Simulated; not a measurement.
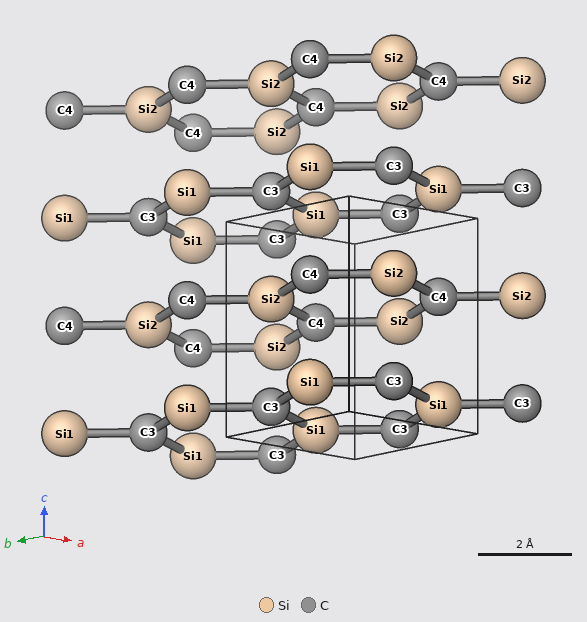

Figure 1. The input geometry (ball-and-stick view of the cell of the calculation, repeated 2 × 3 × 2, seen at an oblique angle; atoms are numbered from 1 in the order of the input). An atom can appear more than once, as a periodic image. Near neighbours in the periodic cell (some may lie outside the picture): Si has 3 C at 1.81 Å; C has 3 Si at 1.81 Å.

## Run report: SiC, single-point calculation

System: SiC (P6₃/mmc, 4 atoms in the cell).
Method: DFT, PBE, plane waves, PAW, no spin polarisation.

The structure was built on a prototype by a generator. Some settings of this run were made unusual or wrong on purpose. The geometry comes from this level: r2SCAN. Figures and captions count atoms from 1; the log counts them from 0 in places.

**Input**
```yaml
crystal:
  lattice:
    - [3.1373352533, 0.0, 0.0]
    - [-1.5686676266, 2.7170120295, 0.0]
    - [0.0, 0.0, 4.9327190645]
  atoms:
    - { symbol: Si, position: [0.3333333333, 0.6666666667, 0.25] }
    - { symbol: Si, position: [0.6666666667, 0.3333333333, 0.75] }
    - { symbol: C, position: [0.6666666667, 0.3333333333, 0.25] }
    - { symbol: C, position: [0.3333333333, 0.6666666667, 0.75] }
kpoints:
  mp_grid: { grid: [6, 6, 4] }
hamiltonian:
  xc: pbe
scf:
  occupations: { method: cold, width: 1.5 }
  n_extra_bands: 5
output:
  forces: true
  stress: true
  eigenvalues: true
```

Hardware: 4 threads of Arm Neoverse N1, 112 GiB of memory available, shared host.

Launch command:
```bash
dft run input.yaml --threads 4 --pin off --max-ram 3686MiB --backend cpu --events-out ev --progress --plain --runs-dir out
```

**What the program printed**
```
scf.n_extra_bands = 5 over 8 filled bands (N_el = 16.0): the run solves 13 bands
Engine: dft, aarch64-unknown-linux-gnu
Pseudopotentials: kind: paw
Pseudopotential: Si, paw, valence charge 4, recommended cutoff 420 eV (normal), Si.paw
Pseudopotential: C, paw, valence charge 4, recommended cutoff 420 eV (normal), C.paw
Functional definition: PBE
  parameter kappa = 0.804
  parameter beta = 0.06672455060314922
  exchange = pbe_x(kappa = kappa, mu = beta*pi^2/3)
  correlation = pbe_c(beta = beta)
Crystal: 4 atoms, lattice volume = 42.047 Å³
Basis set: ecut = 420 eV, 833 PW (Γ), exchange–correlation on 48×48×72 points (8 copies of the dense FFT grid, shifted against one another)
Bands: 13, of which v1, the nominal top of the filled ones, is band 8 counted from 1 (7 counted from 0)
Symmetry: 24 space group operations
Space group: P63/mmc (ITA 194), of the structure as read, at distance tolerance 3.5e-5 Å
k-points: 21 of 144
Non-local potential: Si, projectors of the file, l = 0: 2, l = 1: 2, l = 2: 2
Non-local potential: C, projectors of the file, l = 0: 2, l = 1: 2, l = 2: 1
PAW form: soft (Blöchl's): semilocal exchange-correlation on the pseudo side does not see the compensation charge
PAW one-centre angular grid: Si, 110 points (default); XC on 64 Gauss nodes
PAW one-centre angular grid: C, 110 points (default); XC on 64 Gauss nodes
Initial density: superposition of atomic densities (neutral atoms: chi_scale 0, normalization atom), corrected by the library's trained network
Initial wavefunctions: pseudopotential atomic-orbital guess
Functional: x = pbe(κ = 0.804, μ = 0.2195149727645171), c = pbe(β = 0.06672455060314922)
SCF iter   1: F=—  HF=-1772.375657 eV  |F-HF|=—  |Δ(HF+E_count)|=         —  Δρ=3.35e-3  dr2=3.21e-3  ethr=1.77e-3  ⟨swp⟩=4.8  Hψ=1618  notcnv=0
preconditioner: auto → none  [insulator: Δε(μ)=1.154 eV  Ē_g=12.085 eV  σ=1.500 eV  W_gap=0.53  n_scr=8 (ndim 8)  ℏωp=22.9 eV  f_vac=0.000  D(μ)=0.27/eV (n_scr^D=0)  ε∞_Penn≈4.6]
SCF iter   2: F=—  HF=-1772.375693 eV  |F-HF|=—  |Δ(HF+E_count)|=   3.53e-5  S|Δr|=    0.00e0  Δρ=1.57e-3  dr2=5.51e-4  ethr=2.01e-5  ⟨swp⟩=2.3  Hψ=548  notcnv=0
SCF iter   3: F=—  HF=-1772.375837 eV  |F-HF|=—  |Δ(HF+E_count)|=   1.44e-4  S|Δr|=    0.00e0  Δρ=1.53e-4  dr2=4.66e-6  ethr=3.44e-6  ⟨swp⟩=2.6  Hψ=452  notcnv=0
SCF iter   4: F=—  HF=-1772.375888 eV  |F-HF|=—  |Δ(HF+E_count)|=   5.06e-5  S|Δr|=    0.00e0  Δρ=3.28e-5  dr2=1.92e-7  ethr=2.91e-8  ⟨swp⟩=2.5  Hψ=460  notcnv=0
SCF iter   5: F=-1772.375888 eV  HF=-1772.375888 eV  |F-HF|=1.28e-10  |Δ(HF+E_count)|=   3.79e-7  S|Δr|=    0.00e0  Δρ=3.08e-6  dr2=3.38e-9  ethr=6.25e-10  ⟨swp⟩=5.8  Hψ=1438  notcnv=0
SCF 1 converged in 5 iterations: F = -1772.375888 eV  dr2 = 3.38e-9
  greatest PAW one-centre occupation: 0.653 electrons in one spin orbital (limit 2), on the C atom at site 3 (counted from 0), in its partial waves of l = 0
```

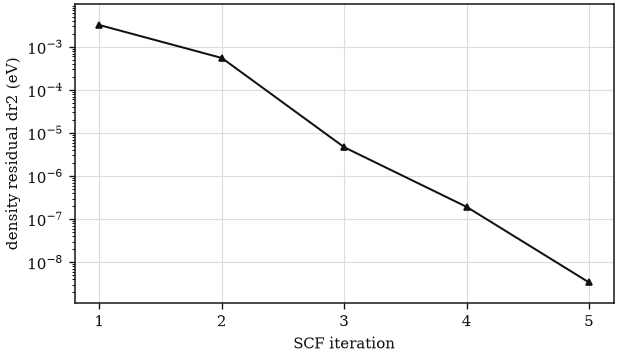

Figure 2. Convergence of the self-consistent field: density residual dr2 against the SCF iteration. The residual falls at every step.

```
SCF converged after 5 iterations
Stability not checked: this state was not tested for a lower state beside it, because cold or Methfessel-Paxton smearing, or corrected tetrahedra, fill the levels in a way that the test cannot read (fill_not_monotonic; see scf.lower_state_search)
Free energy (F): -1772.375888 eV
Harris-Foulkes:  -1772.375888 eV  (|F-HF|=1.28e-10)
Internal energy: -1772.779665 eV  (E = F + TS)
E sigma→0 (E₀):  -1772.510480 eV
Entropy (-TS):   0.403777 eV (100.944 meV/atom)
Fermi energy:    10.792268 eV
--- Per-component energies (eV) ---
  E_band       = 54.831773
  E_kinetic    = 270.838028
  E_local      = -215.908473  (includes V_loc(G=0)·N_el)
  E_nonlocal   = 103.439399
  E_hartree    = 66.447056
  E_xc         = -210.630433
  E_vxc        = -218.234428  (∫ρ·V_xc dr)
  E_paw        = -1223.907822  (= ΣΔE_a)
  E_vpaw       = -18.197413  (= ΣTr[D̂ρ^β])
  E_aug_tail   = 0.000025  (compensation charges beyond the density's cutoff)
  E_ewald      = -563.057445
  E_smearing   = 0.403777  (= −TS)
  E_closure    = -0.000000  (closes the sum)
  Σ components = -1772.375888   (vs F -1772.375888, Δ=0.00e0)
--- Forces (eV/Å), atoms counted from 1 ---
  atom   1  Si     0.00000000    -0.00000000     0.00000000
  atom   2  Si    -0.00000000     0.00000000    -0.00000000
  atom   3  C     -0.00000000     0.00000000    -0.00000000
  atom   4  C      0.00000000    -0.00000000     0.00000000
  max |Σ_I F_I| component: 3.70e-17 eV/Å
--- Stress (GPa, compression-positive) ---
        5.228617      -0.000000      -0.000000
       -0.000000       5.228617       0.000000
       -0.000000       0.000000      -0.453049
  P = ⅓ Tr σ = 3.3347 GPa (33.347 kbar)
--- Band table (eV; the first three rows and the last of 21) ---
  k-point 0: bands = ["-6.0731", "-2.6141", "1.9422", "7.1919", "7.1919", "8.4514", "8.4514", "11.6066", "13.1723", "15.2231", "15.5469", "15.5469", "17.4477"]
  k-point 1: bands = ["-5.7598", "-3.5182", "3.4018", "7.3562", "7.3562", "8.2452", "8.2452", "9.5783", "13.4997", "15.6517", "15.6517", "15.9615", "16.9638"]
  k-point 2: bands = ["-4.8520", "-4.8520", "6.3328", "6.3328", "7.7797", "7.7797", "7.7797", "7.7797", "14.4797", "14.4797", "16.1414", "16.1414", "16.1414"]
  k-point 20: bands = ["-1.3301", "-1.3301", "1.3390", "1.3390", "3.4244", "3.4244", "9.3418", "9.3418", "13.0138", "13.0138", "16.5144", "16.5144", "19.1444"]
```

**Outcome**

| quantity | value |
| --- | --- |
| outcome | converged |
| space group (tolerance 0.01 Å) | P6₃/mmc (194) |
| electrons treated | 16 |
| free energy | −1772.3759 eV |
| Fermi energy | 10.792 eV |
| band gap | none (metallic) |
| pressure | 3.33 GPa |
| largest force (length of the vector) | under 0.001 eV/Å |
| wall time | 0.58 s (CPU time 1.6 s) |
| peak memory | 0.28 GiB |

**What went wrong**

Some settings of this run were drawn to be unusual or wrong. It converged; results that depend on the unusual settings are not reference values.
